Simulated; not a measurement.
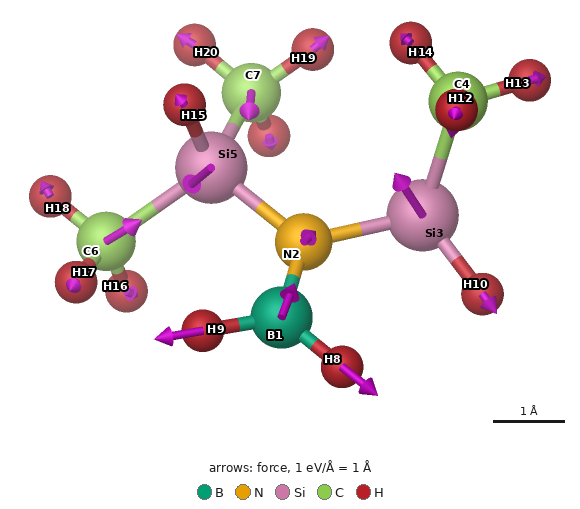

Starting geometry of C$_{3}$H$_{14}$BNSi$_{2}$ with the computed forces as purple arrows. Style: ball-and-stick. Shown from a free direction.

The start comes from GFN2-xTB.

These are results of RKS PBE0-D4/def2-TZVP, not measurements. (force threshold 0.005 eV/Å; at most 150 steps)

Q: What follows when this structure is relaxed?

A: It isn't relaxed: the largest force vector, on Si atoms, is 0.95 eV/Å. The final displacements have little in common with the starting forces (cosine between the two patterns 0.01). The energy falls by 13.6 kJ/mol in 31 accepted moves (33 points after the start). Largest force component: 0.86 eV/Å at the start, 0.0026 eV/Å at the end. The line search rejected the trial steps at points 10, 22 of the run, counted from 0. The largest moves after the best rigid fit, 1.63 Å, are those of H atoms. Largest moves by element: H 1.63 Å, B 1.22 Å, C 1.00 Å, Si 0.45 Å, N 0.44 Å. Among the contacts that change: C–Si 1.898 → 1.862 Å, B–H 1.172 → 1.204 Å, H–Si 1.469 → 1.491 Å, C–H 1.084 → 1.093 Å. Bond angles that change, for instance: B–N–Si 120.7° → 116.8°, C–Si–C 107.4° → 110.7°, B–N–Si 119.1° → 121.9°. Among other motions, groups turn about N–Si by about 70°, N–Si by about 35°.

Cost: the PBE0-D4/def2-TZVP relaxation behind this (21 atoms in its input) took 52 s of wall time on one NVIDIA H100 GPU, with 4 threads of AMD EPYC 7R13. Command: `dft run in.yaml --threads 4 --pin off --events-out ev --progress --plain --max-ram 66560MiB --backend cuda --devices 0, --max-vram 37GiB`. The host and GPU were shared with other jobs. The program was a development build.
